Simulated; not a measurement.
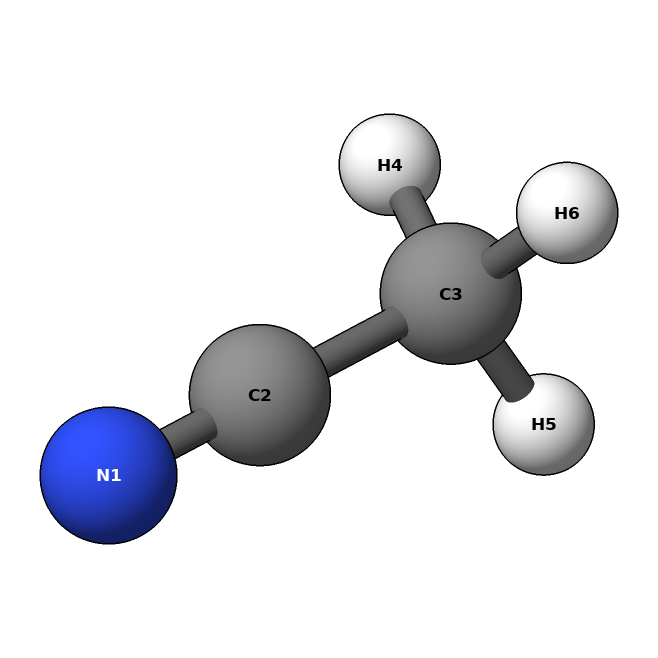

The questions are on Mulliken charges. Computed geometry: PBE0-D4/def2-TZVP optimisation. Method: RKS PBE0-D4/def2-TZVP.

List the Mulliken charges.

```
atom  value (e)
  N1      −0.01
  C2      −0.24
  C3      −0.25
  H4       0.17
  H5       0.17
  H6       0.17
```

Mulliken values depend strongly on the basis set and can even reverse the polarity of a bond.

Timing: the PBE0-D4/def2-TZVP relaxation behind this (6 atoms in its input) needed 2.8 s of wall time on 4 threads of Arm Neoverse V2. The host was shared, so the time is rough. The program was a development build.
